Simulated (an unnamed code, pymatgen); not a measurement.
## From a powder pattern to the unit cell

Radiation: neutrons of λ = 2.41 Å (absorption by In left out). One phase. Its formula is Zn3InN. Its calculated density is 7.17 g/cm³.

Simulated with pymatgen: kinematic powder neutron diffraction, constant wavelength, bound coherent scattering lengths of natural elements, Lorentz factor 1/(sin² θ cos θ), nuclear scattering alone; no thermal factor. Listed are lines of intensity 0.1 or more between 0° and 90°.

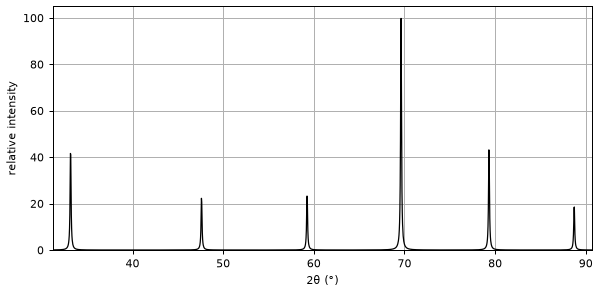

2θ in degrees (relative intensity): 33.169 (44), 47.615 (23), 59.258 (25), 69.621 (100), 79.322 (44), 88.720 (20)

**Task.** Index the lines, give the cell and say what the absences tell of the space group.

Take 1/d² = (2 sin θ/λ)² for each line. The values are whole multiples N of one number, 0.056109 Å⁻², so the metric is cubic with N = h² + k² + l².

| 2θ (°) | 1/d² (Å⁻²) | N | hkl | a = d√N (Å) |
| --- | --- | --- | --- | --- |
| 33.169 | 0.05611 | 1 | 100 | 4.2217 |
| 47.615 | 0.11222 | 2 | 110 | 4.2216 |
| 59.258 | 0.16833 | 3 | 111 | 4.2217 |
| 69.621 | 0.22444 | 4 | 200 | 4.2217 |
| 79.322 | 0.28054 | 5 | 210 | 4.2217 |
| 88.720 | 0.33665 | 6 | 211 | 4.2217 |

Cell: a = 4.2217 Å; volume 75.2 Å³.

In the true structure no condition holds for general hkl: the lattice is primitive. The space group sets no further condition on zones or rows. Absences alone leave P23, Pm-3, P432, P-43m and Pm-3m; intensities must choose among them.

Z = ρV/(1.6605 M) = 7.17 × 75.2/(1.6605 × 325.05) = 1.00, so Z = 1.

Structure used (Zn3InN, Pm-3m (no. 221)):

| site | atom | x | y | z |
| --- | --- | --- | --- | --- |
| 1a | In | 0 | 0 | 0 |
| 3c | Zn | 0 | 1/2 | 1/2 |
| 1b | N | 1/2 | 1/2 | 1/2 |

The structure is made up (other elements in a known structure type) and was relaxed with DFT (PBEsol) in that symmetry; it need not be stable.

Measured cost of the runs behind these results (Zn3InN), all on 4 threads of AMD EPYC 9R14 (Zen 4), shared host:

| program | run | level | atoms | k-mesh | cutoff | wall time |
| --- | --- | --- | --- | --- | --- | --- |
| pymatgen | neutron powder pattern | – | – | – | – | 1.4 s |
| unnamed code | cell relaxation | PBEsol | 5 | 7×7×7 | 420 eV | 4.1 s |

[A formula made up here can match a known compound.]
